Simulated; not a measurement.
```xyz
7
charge 0, multiplicity 1
C    -0.5332    0.4883    0.0639
O     0.1282    0.1106    1.0717
Al    0.7470   -1.5322    0.3550
S    -0.5916   -0.4773   -1.3107
H     0.0147   -2.7543    1.0372
H    -1.0576    1.4473    0.1138
H     2.2909   -1.4572    0.0294
```

What structure does this define?

Formula CH₃AlOS. This geometry has Cs symmetry. Coordination, clear cases only: 1 C trigonal planar; 1 O bent; 1 S bent.

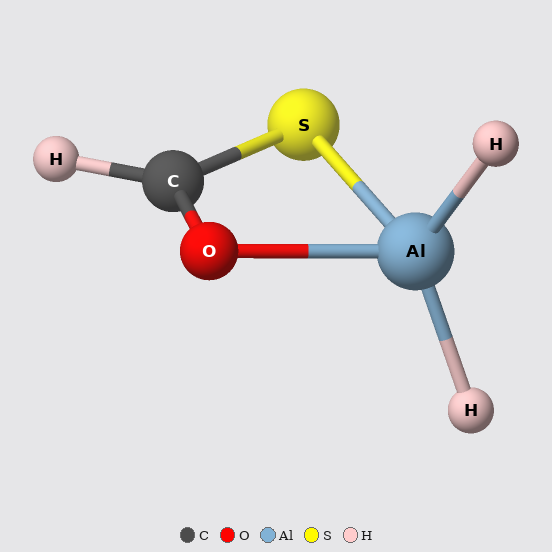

The picture comes from a calculation with the program.

The r2SCAN-D4/def2-TZVPP run behind this (7 atoms in its input) took 4.5 s (wall time) on 2 threads of Arm Neoverse V1. The host was shared, and the program was a development build.
